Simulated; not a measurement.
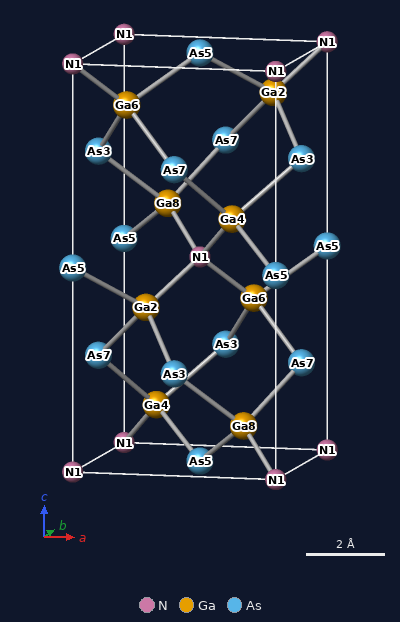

Figure 1. The structure (ball-and-stick view of the cell 2 times as large as that of the calculation, set on its symmetry axes, seen slightly off an axis; atoms are numbered from 1 in the order of the input). An atom can appear more than once, as a periodic image. Near neighbours in the periodic cell (some may lie outside the picture): N has 4 Ga at 2.01 Å; Ga has 3 As at 2.42 to 2.50 Å and 1 N at 2.01 Å; As has 4 Ga at 2.42 to 2.50 Å.

**Single-point calculation of Ga4As3N**

System: Ga4As3N (I-42m, 8 atoms in the cell).
Method: DFT, r2SCAN, plane waves, PAW.

The structure was built on a prototype by a generator; it need not be a known phase. The run did not end well. The geometry comes from this level: r2SCAN. Figures and captions count atoms from 1; the log counts them from 0 in places.

## Input
```yaml
crystal:
  lattice:
    - [-2.6940485724, 2.6940485724, 5.3068335635]
    - [2.6940485724, -2.6940485724, 5.3068335635]
    - [2.6940485724, 2.6940485724, -5.3068335635]
  atoms:
    - { symbol: "N", position: [0.0, 0.0, 0.0] }
    - { symbol: Ga, position: [0.6757337504, 0.6757337504, 0.575760913] }
    - { symbol: As, position: [0.25, 0.75, 0.5] }
    - { symbol: Ga, position: [0.9000271626, 0.3242662496, 0.0] }
    - { symbol: As, position: [0.5, 0.5, 0.0] }
    - { symbol: Ga, position: [0.0999728374, 0.0999728374, 0.424239087] }
    - { symbol: As, position: [0.75, 0.25, 0.5] }
    - { symbol: Ga, position: [0.3242662496, 0.9000271626, 0.0] }
kpoints:
  mp_grid: { grid: [6, 6, 6] }
hamiltonian:
  xc: r2scan
scf:
  occupations: { method: fixed }
dielectric: {}
```

Command:
```bash
dft run input.yaml --threads 4 --pin off --max-ram 6451MiB --backend cpu --events-out ev --progress --plain --runs-dir out
```

## What the program printed
```
Engine: dft, aarch64-unknown-linux-gnu
Pseudopotentials: kind: paw
Pseudopotential: N, paw, valence charge 5, recommended cutoff 500 eV (meta_gga), N.paw
Pseudopotential: Ga, paw, valence charge 13, recommended cutoff 500 eV (meta_gga), Ga.paw
Pseudopotential: As, paw, valence charge 15, recommended cutoff 500 eV (meta_gga), As.paw
Functional definition: r2SCAN
  parameter k0 = 0.174
  parameter k1 = 0.065
  parameter a1 = 4.9479
  exchange = r2scan_x(k0 = k0, k1 = k1, a1 = a1)
  correlation = r2scan_c
Crystal: 8 atoms, lattice volume = 154.066 Å³
Basis set: ecut = 500 eV, 3891 PW (Γ), exchange–correlation on 192×192×192 points (64 copies of the dense FFT grid, shifted against one another)
Bands: 62, of which v1, the nominal top of the filled ones, is band 51 counted from 1 (50 counted from 0)
Symmetry: 8 space group operations
k-points: 112 of 216 (irreducible under 1 space group operation, time reversal used)
Non-local potential: N, projectors of the file, l = 0: 2, l = 1: 2, l = 2: 1
Non-local potential: Ga, projectors of the file, l = 0: 2, l = 1: 2, l = 2: 3, l = 3: 1
Non-local potential: As, projectors of the file, l = 0: 2, l = 1: 2, l = 2: 3, l = 3: 1
PAW form: soft (Blöchl's): semilocal exchange-correlation on the pseudo side does not see the compensation charge
PAW frozen core: N, regenerated for the run's functional (the file was generated under x = pbe(κ = 0.804, μ = 0.2195149727645171), c = pbe(β = 0.06672455060314922))
PAW frozen core: Ga, regenerated for the run's functional (the file was generated under x = pbe(κ = 0.804, μ = 0.2195149727645171), c = pbe(β = 0.06672455060314922))
PAW frozen core: As, regenerated for the run's functional (the file was generated under x = pbe(κ = 0.804, μ = 0.2195149727645171), c = pbe(β = 0.06672455060314922))
PAW one-centre angular grid: N, 302 points (default); XC on 160 Gauss nodes
PAW one-centre angular grid: Ga, 590 points (default); XC on 160 Gauss nodes
PAW one-centre angular grid: As, 590 points (default); XC on 160 Gauss nodes
Initial density: superposition of atomic densities (neutral atoms: chi_scale 0, normalization atom), corrected by the library's trained network
Initial wavefunctions: pseudopotential atomic-orbital guess
Functional: x = r2scan, c = r2scan; τ floored in thin density (d = 2e-4 eV/Å³)
SCF iter   1: F=—  HF=-30142.493611 eV  |F-HF|=—  |Δ(HF+E_count)|=         —  Δρ=8.92e-3  dr2=5.58e-2  dr2_τ=7.00e-2  ethr=1.77e-3  ⟨swp⟩=5.0  Hψ=23810  notcnv=0  defer=983
preconditioner: auto → Resta (q_TF=auto, 2.547 Å⁻¹)  ε∞=3.6  [insulator: Δε(μ)=0.494 eV  Ē_g=15.755 eV  n_scr=36 (ndim 8)  ℏωp=25.4 eV  f_vac=0.030  ε∞_Penn≈3.6]
SCF iter   2: F=—  HF=-30142.548578 eV  |F-HF|=—  |Δ(HF+E_count)|=   5.50e-2  Δρ=3.30e-3  dr2=1.31e-2  dr2_τ=9.95e-4  ethr=5.47e-5  ⟨swp⟩=3.0  Hψ=14221  notcnv=0  defer=1008
SCF iter   3: F=—  HF=-30142.548041 eV  |F-HF|=—  |Δ(HF+E_count)|=   5.36e-4  Δρ=2.22e-3  dr2=4.06e-3  dr2_τ=1.32e-4  ethr=1.29e-5  ⟨swp⟩=2.1  Hψ=10582  notcnv=0  defer=1008
SCF iter   4: F=—  HF=-30142.548544 eV  |F-HF|=—  |Δ(HF+E_count)|=   5.03e-4  Δρ=1.10e-3  dr2=1.50e-3  dr2_τ=8.99e-5  ethr=3.98e-6  ⟨swp⟩=2.0  Hψ=7688  notcnv=0  defer=1008
SCF iter   5: F=—  HF=-30142.548339 eV  |F-HF|=—  |Δ(HF+E_count)|=   2.05e-4  Δρ=1.76e-4  dr2=4.49e-5  dr2_τ=2.59e-6  ethr=1.47e-6  ⟨swp⟩=2.0  Hψ=10566  notcnv=0  defer=1008
SCF iter   6: F=—  HF=-30142.548367 eV  |F-HF|=—  |Δ(HF+E_count)|=   2.76e-5  Δρ=1.10e-4  dr2=1.90e-5  dr2_τ=9.92e-7  ethr=4.40e-8  ⟨swp⟩=2.0  Hψ=12022  notcnv=0  defer=634
SCF iter   7: F=—  HF=-30142.548364 eV  |F-HF|=—  |Δ(HF+E_count)|=   3.40e-6  Δρ=4.78e-5  dr2=4.24e-6  dr2_τ=1.33e-7  ethr=1.86e-8  ⟨swp⟩=2.0  Hψ=11986  notcnv=0  defer=634
SCF iter   8: F=—  HF=-30142.548351 eV  |F-HF|=—  |Δ(HF+E_count)|=   1.28e-5  Δρ=5.82e-6  dr2=4.99e-8  dr2_τ=1.18e-9  ethr=4.15e-9  ⟨swp⟩=2.0  Hψ=10342  notcnv=0  defer=634
SCF iter   9: F=—  HF=-30142.548351 eV  |F-HF|=—  |Δ(HF+E_count)|=   4.56e-8  Δρ=2.39e-6  dr2=1.02e-8  dr2_τ=3.87e-10  ethr=4.89e-11  ⟨swp⟩=2.0  Hψ=12022  notcnv=0  defer=634
SCF iter  10: F=—  HF=-30142.548351 eV  |F-HF|=—  |Δ(HF+E_count)|=   1.56e-9  Δρ=4.37e-7  dr2=3.73e-10  dr2_τ=6.88e-12  ethr=1.00e-11  ⟨swp⟩=2.0  Hψ=12022  notcnv=0  defer=634
SCF iter  11: F=-30142.548351 eV  HF=-30142.548351 eV  |F-HF|=5.82e-11  |Δ(HF+E_count)|=  8.73e-11  Δρ=1.25e-7  dr2=3.03e-11  dr2_τ=7.74e-13  ethr=1.00e-12  ⟨swp⟩=9.4  Hψ=29005  notcnv=0
SCF 1 converged in 11 iterations: F = -30142.548351 eV  dr2 = 3.03e-11
  greatest PAW one-centre occupation: 0.999 electrons in one spin orbital (limit 2), on the As atom at site 6 (counted from 0), in its partial waves of l = 2
```

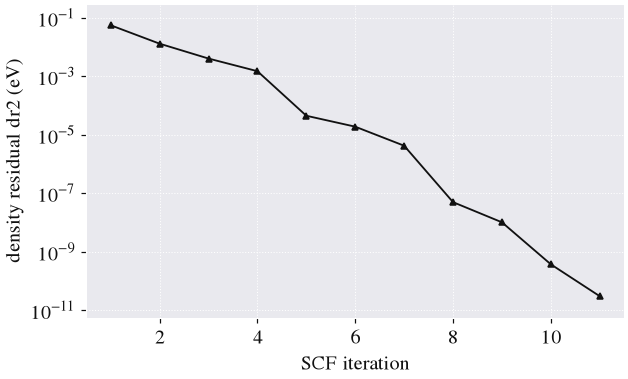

Figure 2. Convergence of the self-consistent field: density residual dr2 against the SCF iteration. The run ended after 11 iterations.

```
NSCF: frozen V_eff on 4 k-points
DFPT response loops at Γ: preconditioner auto → Resta (q_TF=auto, 2.547 Å⁻¹)  ε∞=10.7 (no band partly filled); β = 1.00, the filter's whole step (`scf.mixing.beta` (0.50) is not read by the response loops at its default; to damp them type it under 1.00, their step now; it binds the ground state too); Broyden in place of MSR1
```

## Outcome

```csv
quantity,value
outcome,stopped at the time limit
space group (tolerance 0.01 Å),I-42m (121)
hardware,"4 threads of Arm Neoverse V2, 24 GiB of memory available, shared host"
wall time,4.6 min (CPU time 18 min)
peak memory,5.3 GiB
```

## Diagnosis

The run was cut off by its time limit, so the output is incomplete.
